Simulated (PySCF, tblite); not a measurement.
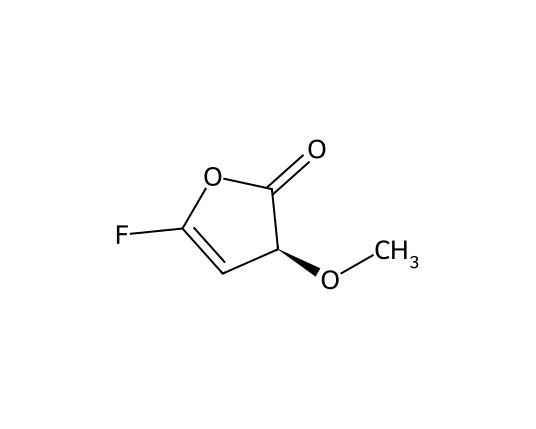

2D structure.

Question: Give its SMILES.

Answer: CO[C@H]1C=C(F)OC1=O

Question: What is the molecular formula?

Answer: C5H5FO3.

Question: An optimisation with GFN2-xTB gave a structure of which point group?

Answer: C1.

The parts below concern this one geometry. Atoms keep their numbers from picture to picture. The computed structure is the end point of a GFN2-xTB optimisation. A GFN2-xTB frequency run at this geometry shows a minimum.

### Geometry

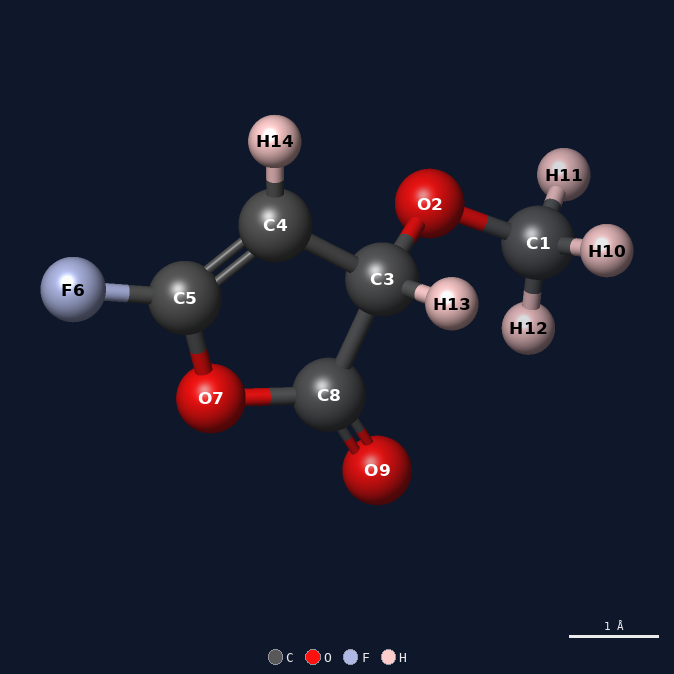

The atoms are numbered. A GFN2-xTB frequency run at this geometry shows a minimum.

What are the angles C1–O2–C3, O2–C1–H12, O2–C3–C4, O2–C3–C8, C3–C8–O7, C4–C3–C8, C4–C3–H13, C4–C5–F6, C5–O7–C8, F6–C5–O7, O7–C8–O9, C8–C3–H13?

```tsv
angle	degrees
C1–O2–C3	114.4
O2–C1–H12	111.7
O2–C3–C4	111.4
O2–C3–C8	113.1
C3–C8–O7	108.3
C4–C3–C8	101.4
C4–C3–H13	112.0
C4–C5–F6	129.9
C5–O7–C8	107.7
F6–C5–O7	114.4
O7–C8–O9	123.1
C8–C3–H13	108.6
```

### Electronic properties

A GFN2-xTB frequency run at this geometry shows a minimum. Method: PBE0/pcSseg-1, gas phase (PySCF 2.14.0).

Question: What is the LUMO energy (Kohn–Sham orbital)?

Answer: −1.20 eV.

Question: Estimate the HOMO energy (Kohn–Sham orbital).

Answer: −7.63 eV.

Question: Give the dipole moment at this level.

Answer: 2.67 D.

### Quadrupole coupling

A GFN2-xTB frequency run at this geometry shows a minimum. Electric field gradients from the ground-state density, PBE0/pcSseg-1 (PySCF 2.14.0), non-relativistic apart from any core potentials.

Give the largest field-gradient component, the quadrupole coupling constant and the asymmetry for 17O at O2 (Q = −25.6 mb), 17O at O7 (Q = −25.6 mb), 17O at O9 (Q = −25.6 mb).

| atom | V_zz (a.u.) | e²qQ/h (MHz) | η |
| --- | --- | --- | --- |
| O2 | −2.062 | 12.40 | 0.99 |
| O7 | 1.575 | −9.47 | 0.45 |
| O9 | −1.672 | 10.06 | 0.34 |

### Ring current

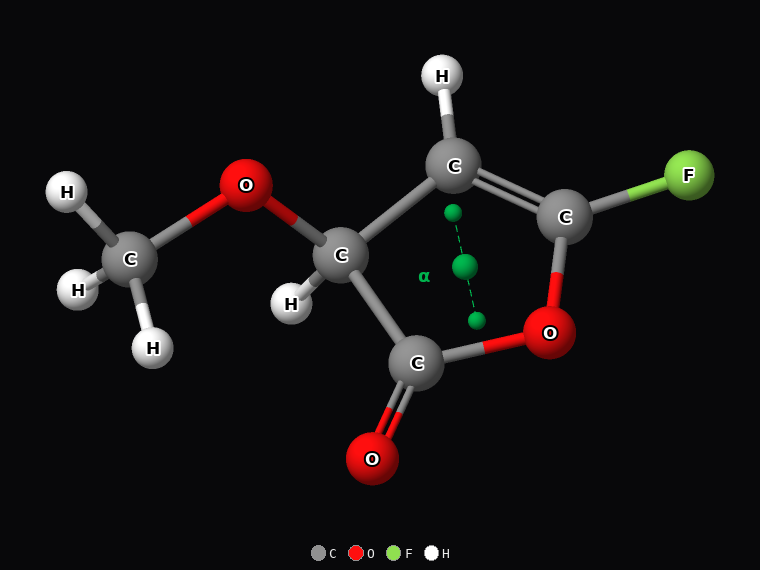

The small points mark where nucleus-independent chemical shifts (NICS) were computed: at the centre of each lettered ring and 1 Å above and below it. A GFN2-xTB frequency run at this geometry shows a minimum. Level of theory: GIAO PBE0/pcSseg-1 NMR shielding, non-relativistic, gas phase (PySCF 2.14.0).

Give NICS(0), NICS(1) and the out-of-plane component NICS(1)zz for each ring (means of the two sides).

| ring | members | NICS(0) | NICS(1) | NICS(1)zz |
| --- | --- | --- | --- | --- |
| α | C4O | −3.1 | −2.4 | −0.8 |

Values in ppm.

Question: What do the values say about the ring currents?

Answer: Ring α: weak, as in a non-aromatic ring. NICS is one index among several.

One of the runs behind this, the PBE0/pcSseg-1 NMR shielding run (14 atoms in its input), needed 24 s of wall time on one thread (processor not recorded).
